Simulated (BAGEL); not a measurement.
# One shape, several levels: TiO2 (titanium dioxide)

We compute a comparison of 6 runs (HF/STO-3G, HF/def2-SVP, B3LYP/STO-3G, PBE0/def2-SVP, B3LYP/6-31G*) of TiO2 (titanium dioxide). 

The calculation is run with BAGEL 1.2.2.

2 further runs of the same task are left out: 1 that didn't finish, 1 set aside as unsound or not needed.

### Step 1. The system as given

TiO2 has 3 atoms, charge 0, and is taken as a singlet. As SMILES, `[O]=[Ti]=[O]`. The shape is that of a PBE0-D4/def2-TZVP optimisation.

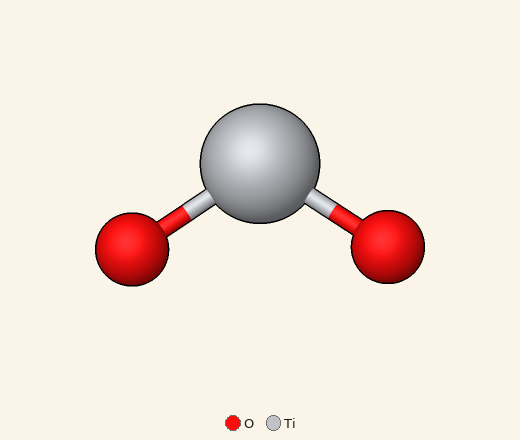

The structure, seen from a chosen angle (oxygen red, titanium light grey).

### Step 2. The energy at HF/STO-3G (run 1)

input.json

```json
{ "bagel" : [

{
  "title" : "molecule",
  "basis" : "sto-3g",
  "df_basis" : "qzvpp-jkfit",
  "angstrom" : true,
  "geometry" : [
    { "atom" : "O", "xyz" : [    0.921000,    0.928800,    0.444600 ] },
    { "atom" : "Ti", "xyz" : [    0.135000,   -0.492000,    0.331600 ] },
    { "atom" : "O", "xyz" : [   -1.056100,   -0.436800,   -0.776200 ] }
  ]
},
{
  "title" : "hf",
  "df" : false
},
{
  "title" : "print",
  "file" : "orbitals.molden",
  "orbitals" : true
}

]}
```

On the command line:

```bash
$ BAGEL_NUM_THREADS=1 BAGEL input.json > input.out
```

Standard output:

```text
* using 1 threads per process

  ===============================================================
  ===============================================================

  *** Geometry ***

  { "atom" : "O", "xyz" : [      1.740438,      1.755178,      0.840172 ] },
  { "atom" : "Ti", "xyz" : [      0.255113,     -0.929745,      0.626633 ] },
  { "atom" : "O", "xyz" : [     -1.995740,     -0.825432,     -1.466805 ] },

  Number of auxiliary basis functions:      418

  Since a DF basis is specified, we compute 2- and 3-index integrals:
    o Being stored without compression. Storage requirement is 0.003 GB

  Number of basis functions:       28
  Number of electrons      :       38

    * METHOD: MOLECULE                             0.11

  *** RHF ***

  === Nuclear Repulsion ===
   127.0099190101

      * DIIS with orbital gradients will be used.

  === RHF iteration (sto-3g) ===
      0       -986.91098068          0.04896669           0.04
      1       -986.10735380          0.10121995           0.05
      2       -987.43280322          0.00610169           0.04
      3       -987.44365336          0.00431006           0.04
      4       -987.44886667          0.00183518           0.04
      5       -987.45179090          0.00078187           0.04
[... 12 lines of this table left out ...]
     18       -987.45260071          0.00000003           0.04
     19       -987.45260071          0.00000001           0.04
    * SCF iteration converged.

    * Permanent dipole moment:
           (   -0.572147,     2.084796,    -1.405081) a.u.

    * METHOD: HF                                   0.96

    * METHOD: PRINT                                0.00

  ===============================================================
```

It took 1.2 s on 1 thread of Arm Neoverse V2, shared host.

### Step 3. A single-point energy at HF/def2-SVP (run 2)

input.json

```json
{ "bagel": [

{
  "title": "molecule",
  "basis": "svp",
  "df_basis": "qzvpp-jkfit",
  "geometry": [
    { "atom": "O", "xyz": [     1.74043776,     1.75517762,     0.84017224 ] },
    { "atom": "Ti", "xyz": [     0.25511303,    -0.92974525,     0.62663318 ] },
    { "atom": "O", "xyz": [    -1.99573976,    -0.82543237,    -1.46680542 ] }
  ]
},

{ "title": "hf", "df": false },

{ "title": "print", "file": "orbitals.molden", "orbitals": true }

]}
```

On the command line:

```bash
$ BAGEL_NUM_THREADS=1 BAGEL input.json > input.out
```

Standard output:

```text
* using 1 threads per process

  ===============================================================
  ===============================================================

  *** Geometry ***

  { "atom" : "O", "xyz" : [      1.740438,      1.755178,      0.840172 ] },
  { "atom" : "Ti", "xyz" : [      0.255113,     -0.929745,      0.626633 ] },
  { "atom" : "O", "xyz" : [     -1.995740,     -0.825432,     -1.466805 ] },

  Number of auxiliary basis functions:      418

  Since a DF basis is specified, we compute 2- and 3-index integrals:
    o Being stored without compression. Storage requirement is 0.012 GB

  Number of basis functions:       59
  Number of electrons      :       38

    * METHOD: MOLECULE                             0.13

  *** RHF ***

  === Nuclear Repulsion ===
   127.0099191922

      * DIIS with orbital gradients will be used.

  === RHF iteration (svp) ===
      0       -996.22451655          0.04877523           0.21
      1       -992.10249662          0.17651613           0.21
      2       -997.78040594          0.01402778           0.21
      3       -997.85198375          0.00234177           0.21
      4       -997.85782963          0.00136456           0.21
      5       -997.85935637          0.00084637           0.21
[... 21 lines of this table left out ...]
     27       -997.86045646          0.00000001           0.18
     28       -997.86045646          0.00000001           0.18
    * SCF iteration converged.

    * Permanent dipole moment:
           (   -0.697046,     2.540196,    -1.711931) a.u.

    * METHOD: HF                                   6.03

    * METHOD: PRINT                                0.01

  ===============================================================
```

It took 6.6 s on 1 thread of Arm Neoverse V2, shared host.

Runs 3 to 5 aren't shown in full; the table further down has their settings and results.

### Step 4. A single-point energy at B3LYP/6-31G(d) (density fitting with qzvpp-jkfit, Cartesian functions) (run 6)

input.json

```json
{ "bagel": [

{
  "title": "molecule",
  "basis": "6-31gs.json",
  "df_basis": "qzvpp-jkfit",
  "cartesian": true,
  "geometry": [
    { "atom": "O", "xyz": [     1.74043776,     1.75517762,     0.84017224 ] },
    { "atom": "Ti", "xyz": [     0.25511303,    -0.92974525,     0.62663318 ] },
    { "atom": "O", "xyz": [    -1.99573976,    -0.82543237,    -1.46680542 ] }
  ]
},

{
  "title": "ks",
  "xc_func": "b3lyp"
},

{
  "title": "print",
  "file": "orbitals.molden",
  "orbitals": true
}

]}
```

The basis set 6-31G* is read from a file made from the Basis Set Exchange's data (not shown).

On the command line:

```bash
$ BAGEL_NUM_THREADS=1 BAGEL input.json > input.out
```

Standard output:

```text
* using 1 threads per process

  ===============================================================
  ===============================================================

  Cartesian basis functions are used
  *** Geometry ***

  { "atom" : "O", "xyz" : [      1.740438,      1.755178,      0.840172 ] },
  { "atom" : "Ti", "xyz" : [      0.255113,     -0.929745,      0.626633 ] },
  { "atom" : "O", "xyz" : [     -1.995740,     -0.825432,     -1.466805 ] },

  Number of auxiliary basis functions:      563

  Since a DF basis is specified, we compute 2- and 3-index integrals:
    o Being stored without compression. Storage requirement is 0.021 GB

  Number of basis functions:       69
  Number of electrons      :       38

    * METHOD: MOLECULE                             0.25

  *** Kohn-Sham DFT ***

    * Removing 4130 points whose weight is below 1.00e-10
    * Grid points: 40588

  === Nuclear Repulsion ===
   127.0099191922

       - DIIS with orbital gradients will be used.

  === KS iteration (b3lyp / 6-31gs.json) ===
      0       -938.46646155          0.15590986           0.16
      1       -944.25319750          0.18490557           0.13
      2       -926.92461818          0.17099992           0.12
[... 16 lines of this table left out ...]
     19       -999.90057064          0.00000001           0.12
    * SCF iteration converged.

    * Permanent dipole moment:
           (   -0.574035,     2.091896,    -1.409816) a.u.

    * METHOD: KS                                   2.54

    * METHOD: PRINT                                0.01

  ===============================================================
```

Wall time 3 s (1 thread of Arm Neoverse V2, shared host); peak memory 0.18 GiB.

### Step 5. All runs side by side

```tsv
run	level	integral approximation	Cartesian functions	energy (Eh)	dipole moment (D)	HOMO energy (eV)	LUMO energy (eV)	wall time
1	HF/STO-3G	none	no	-987.452601	6.55	-6.47	3.17	1.2 s
2	HF/def2-SVP	none	no	-997.860456	7.98	-10.93	-0.63	6.6 s
3	B3LYP/STO-3G (density fitting with qzvpp-jkfit)	qzvpp-jkfit	no	-989.066339	4.84	-2.86	-0.67	1.6 s
4	PBE0/def2-SVP (density fitting with qzvpp-jkfit)	qzvpp-jkfit	no	-999.356113	6.64	-6.84	-2.47	2.2 s
5	B3LYP/6-31G* (density fitting with qzvpp-jkfit, spherical functions)	qzvpp-jkfit	no	-999.892736	6.57	-6.50	-3.00	2.6 s
6	B3LYP/6-31G* (density fitting with qzvpp-jkfit, Cartesian functions)	qzvpp-jkfit	yes	-999.900571	6.58	-6.50	-3.01	3 s
```

### Step 6. Results

| quantity | value |
| --- | --- |
| run 6: total energy | -999.90057 Eh |
| run 6: dipole moment | 6.58 D |
| run 6: HOMO energy | -6.50 eV |
| run 6: LUMO energy | -3.01 eV |
| run 6: HOMO–LUMO gap | 3.49 eV |

**Reading.** The dipole moment (its size) runs from 4.84 D (B3LYP/STO-3G) to 7.98 D (HF/def2-SVP). The two ends differ in method and basis. The HOMO–LUMO gap runs from 2.19 eV (B3LYP/STO-3G) to 10.30 eV (HF/def2-SVP). Totals of different functionals can't be ranked against each other. In runs 1, 3 the basis is minimal, so the values are rough. All runs together took 17 s, the longest 6.6 s.
